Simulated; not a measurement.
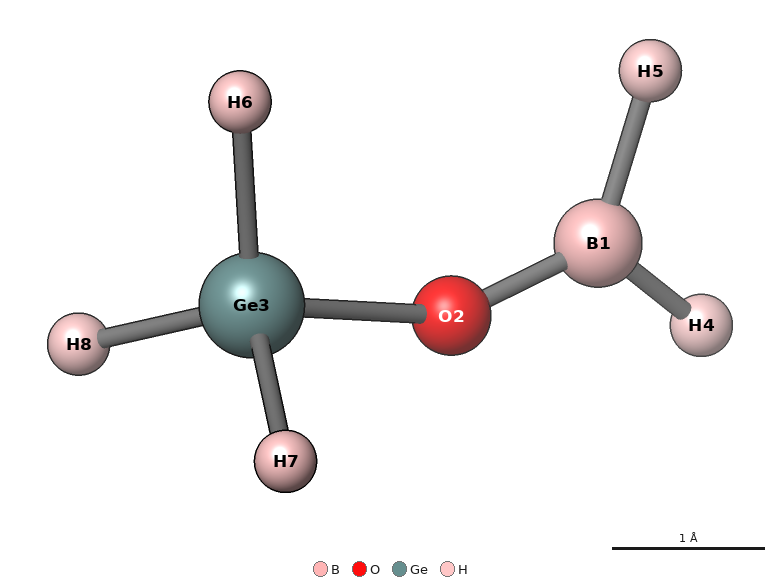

(Drawn from a calculation with the program.)

Orthographic view. Distant atoms are faded towards the background colour. Geometry: atoms displaced at random (about 0.05 Å) from a stationary point of GFN2-xTB.

Write a Z-matrix (Å, degrees) in the order of the atom numbers, with these reference atoms: 2 to 1; 3 to 2, 1; 4 to 1, 2, 3; 5 to 1, 4, 2; 6 to 3, 2, 1; 7 to 3, 6, 2; 8 to 3, 6, 7.

```
B  
O    1   1.174
Ge   2   1.680   1   151.0
H    1   1.145   2   123.8   3   176.3
H    1   1.214   4   114.1   2  -178.5
H    3   1.426   2   107.1   1    10.2
H    3   1.524   6   113.2   2   118.9
H    3   1.426   6   108.8   7   128.0
```

The CCSD(T)/def2-TZVPP run behind this (8 atoms in its input) took 3.3 min (wall time) on 4 threads (processor not recorded). The program was a development build.
